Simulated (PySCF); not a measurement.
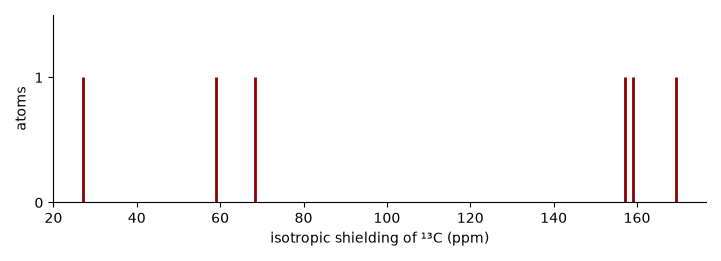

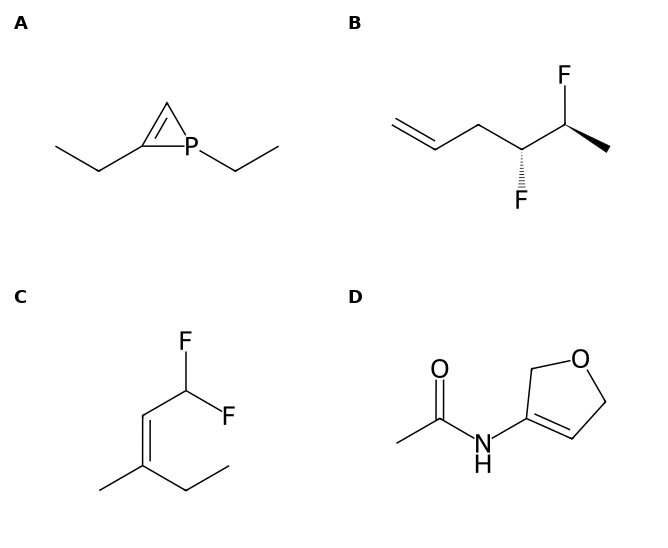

The sticks are computed shieldings of one of the molecules, for one fixed geometry (GFN2-xTB) with near-equal lines merged to their mean. Low shielding means a high chemical shift. Method: GIAO PBE0/pcSseg-1 NMR shielding, non-relativistic, gas phase (PySCF 2.14.0).

> Match the spectrum to a structure.

C, `CC/C(C)=C\C(F)F`. Its 6 C atoms give lines at 27.1, 58.9, 68.3, 157.0, 159.0, 169.4 ppm.

The geometry is semi-empirical. Around P such bond lengths and angles can be off by a tenth of an ångström or more and by several degrees, and values that hang on the shape move with them.

Cost: 4 timed runs behind this (PBE0/pcSseg-1 NMR shielding; inputs of 18 atoms) took 25 to 37 s of wall time each, on one thread of Intel Xeon Platinum 8488C. The hosts were shared with other jobs, which can slow a run.
